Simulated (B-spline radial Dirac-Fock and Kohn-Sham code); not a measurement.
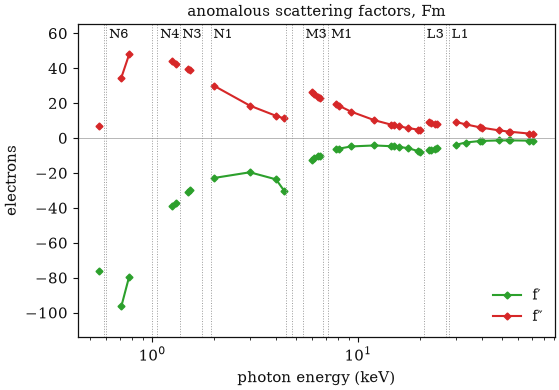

Anomalous X-ray scattering factors f′ and f″ against photon energy at the marked points (none within 2.5 % of an edge; lines break at edges), with edges marked. It refers to atomic Fm. Method: a dispersion relation over the photoeffect in a Dirac–Hartree–Slater potential, tabulated edges, no fine structure (computed with a B-spline radial code).

**What are f′ and f″ at Cu Kα?**

f′ = −6.17 and f″ = 18.5 electrons at 8.048 keV.

**What are f′ and f″ at Mo Kα?**

f′ = −5.82 and f″ = 5.70 electrons at 17.48 keV.
